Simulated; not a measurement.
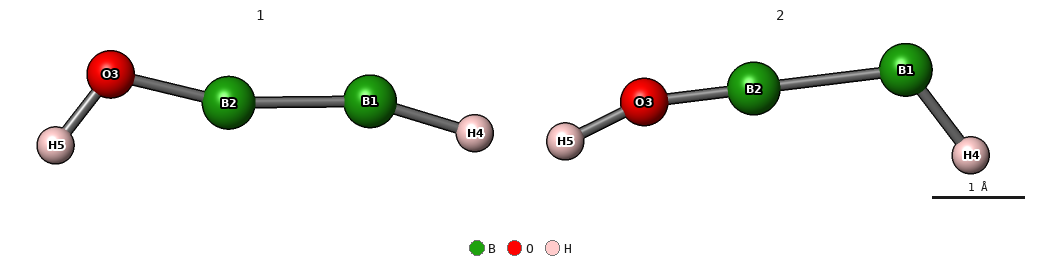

Two geometries of B2H2O, drawn at one scale. One is the start of a relaxation, the other its converged end. The picture is a ball-and-stick view, seen face on.

Computed with an electronic-structure code, RKS PBE-D4/def2-SVP. Settings: force threshold 0.03 eV/Å; at most 250 steps.

Which one is relaxed?

Answer. Structure 1 is the relaxed one. B1 moves most after the best rigid fit: 0.39 Å. Largest moves by element: B 0.39 Å, H 0.36 Å, O 0.34 Å. Near-neighbour distances that change, for instance: B2–O3 1.203 → 1.328 Å, B1–B2 1.670 → 1.548 Å, O3–H5 0.970 → 0.979 Å, B1–H4 1.191 → 1.198 Å. Among the angles between lasting bonds that change: B2–O3–H5 160.1° → 114.4°, B2–B1–H4 120.3° → 162.6°, B1–B2–O3 180.0° → 166.0°. The energy falls by 1.130 eV in 8 accepted moves (10 points after the start). The largest force component goes from 5.5 to 0.016 eV/Å. The line search rejected the trial steps at points 7, 9 of the run, counted from 0.

Time and hardware: the run behind this (5 atoms in its input) took 6 s on 2 threads of Arm Neoverse V2. Launch command: `dft run in.yaml --threads 2 --pin off --events-out ev --progress --plain --max-ram 4352MiB`. The host was shared with other jobs. The program was a development build.
